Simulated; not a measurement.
**F4GeH2O: density, localisation and related maps**

```xyz
8

Ge    0.3527   -0.2224   -0.0989
O    -0.3787   -0.2300    1.9789
H    -1.1557   -0.8062    1.9986
F     0.9319   -0.3252   -1.7091
F     0.1252    1.4601    0.0529
F    -1.0589   -1.1968   -0.2417
F     1.6966   -0.9077    0.7297
H     0.2998   -0.6664    2.5127
```

These are results of RKS r2SCANh-D4/def2-SVP, not measurements.

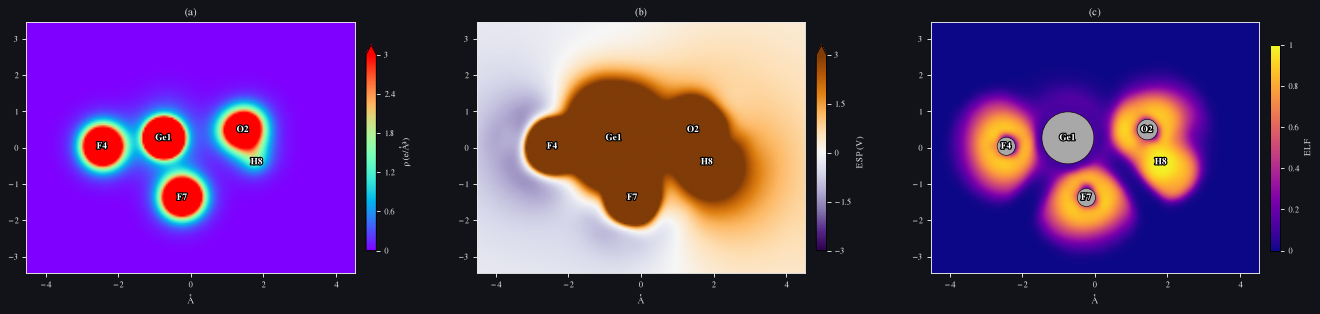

Figure 1. (a) total electron density; (b) electrostatic potential; (c) ELF on the plane of atoms F4, Ge1 and F7. Grey discs cover the atomic cores in the ELF map.

Q: Describe what can be read from this map.

A: Atoms in the plane: Ge, O, F and H.
Ge–F (1.71 Å): ρ at the midpoint is about 0.96 e/Å³; the ELF peaks at about 0.85 in the valence shell of F, 0.5 Å from its nucleus, and is about 0.20 at the midpoint.
Ge–O (2.20 Å): ρ at the midpoint is about 0.37 e/Å³; the ELF peaks at about 0.90 in the valence shell of O, 0.6 Å from its nucleus, and is about 0.25 at the midpoint.
O–H (0.97 Å): ρ is about 3.7 e/Å³ halfway; the ELF climbs to about 1 towards the hydrogen, as it does in any bond to H (an ordinary covalent bond to hydrogen).
The ELF also peaks beside F7, F4 and O2, away from the bonds: lone-pair regions.
In this plane, outside the dense part of the molecule, the potential is most negative (−1.4 V) near F4.

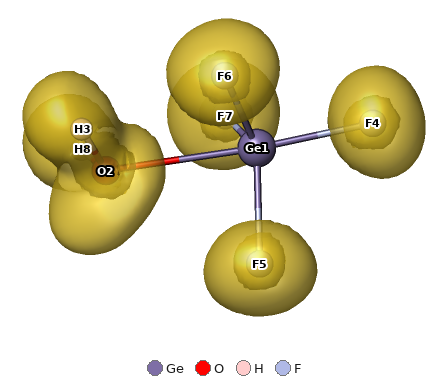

Figure 2. Isosurface of the ELF at 0.75 (yellow), seen from one side. Core shells and regions of very low density are left out.

Q: What do the ELF domains correspond to?

A: At this value the surface marks out four regions wrapped around F (the valence shell of each) and one joined region spread over several atoms (H, O), in which their bonds and any lone pairs are merged. Profiles from the grid: Ge–F (1.70 Å): the ELF peaks at about 0.80 in the valence shell of F, 0.5 Å from its nucleus, and is about 0.25 at the midpoint.

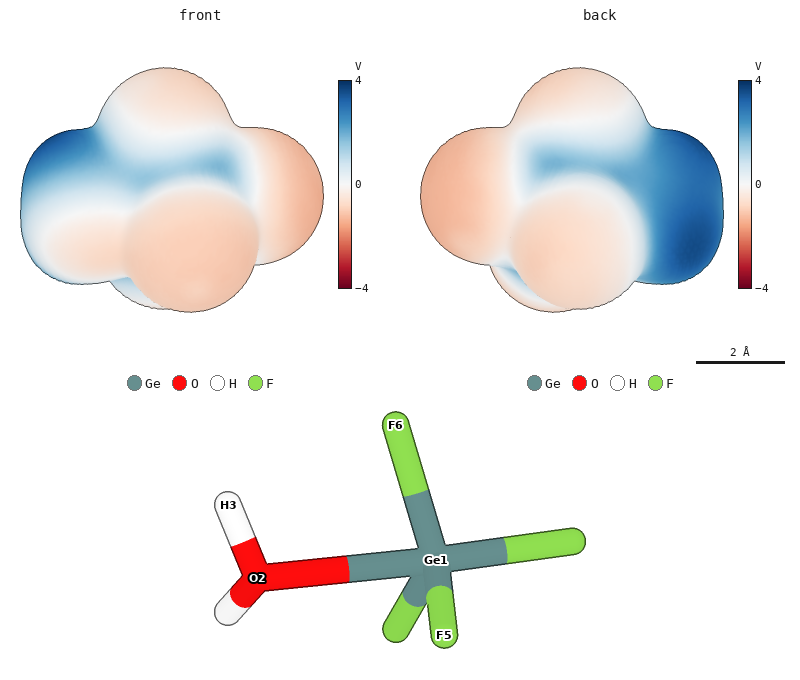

Figure 3. The electrostatic potential painted on the density surface at 0.002 e/bohr³, seen from the front and from behind; red is negative and blue positive. The bare structure is drawn below in the same view.

Q: Describe the electrostatic potential map.

A: The most negative region (about −1.3 V, or −30 kcal/mol for a unit charge) lies over F4, the most positive (about +3.5 V, or +81 kcal/mol for a unit charge) over H3 and H8.

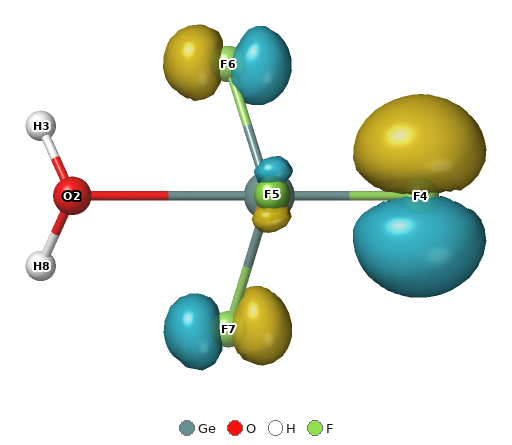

Figure 4. The HOMO−1 at ±0.2 Å⁻³ᐟ² (yellow and cyan are the two phases), seen across its widest extent.

Q: Where does this orbital lie, and at what energy?

A: Its weight (Hirshfeld) is mainly on F4 (about 75 %), F6 (about 10 %) and F7 (about 10 %); largely a lone pair of F4. Its energy is −10.34 eV.

Time and hardware: the r2SCANh-D4/def2-SVP relaxation behind this (8 atoms in its input) needed 27 s (wall time) on 4 threads of Arm Neoverse V1, with a peak memory of 0.31 GiB. Command: `dft run input.yaml --threads 4 --pin off --max-ram 5120MiB --backend cpu --events-out ev --progress --plain --runs-dir out`. The host was shared, and the program was a development build.
